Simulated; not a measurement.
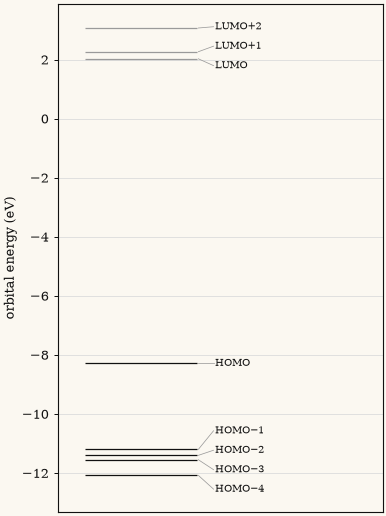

Kohn-Sham orbital energies near the frontier, ωB97M-V/def2-TZVPP, at a PBE0-D4/def2-TZVP geometry (a minimum by its frequencies), isolated molecule; empty levels in grey, levels within 0.03 eV side by side.

Which molecule has this level scheme?
A. C₃H₉NSi (enamine tautomer), SMILES C/C(N)=C\[SiH3]
B. C₂H₉AlGe, SMILES [AlH2][CH2][CH2][GeH3], singlet
C. C₂H₂BrNO, SMILES N(=C(/Br)C=O)/[H]
D. SnNH₄OCl, SMILES [NH2][Sn@H]([OH])[Cl], singlet

Answer. Option A. HOMO −8.28 eV, LUMO 2.03 eV, separation 10.31 eV.

Caveats: empty levels above zero depend strongly on the basis.

Cost: 8 timed runs behind this needed 7.5 s to 4.8 min of wall time each (median 47 s), on 4 threads of Arm Neoverse V1 or Arm Neoverse V2 (where recorded). Some shared hosts; development build.
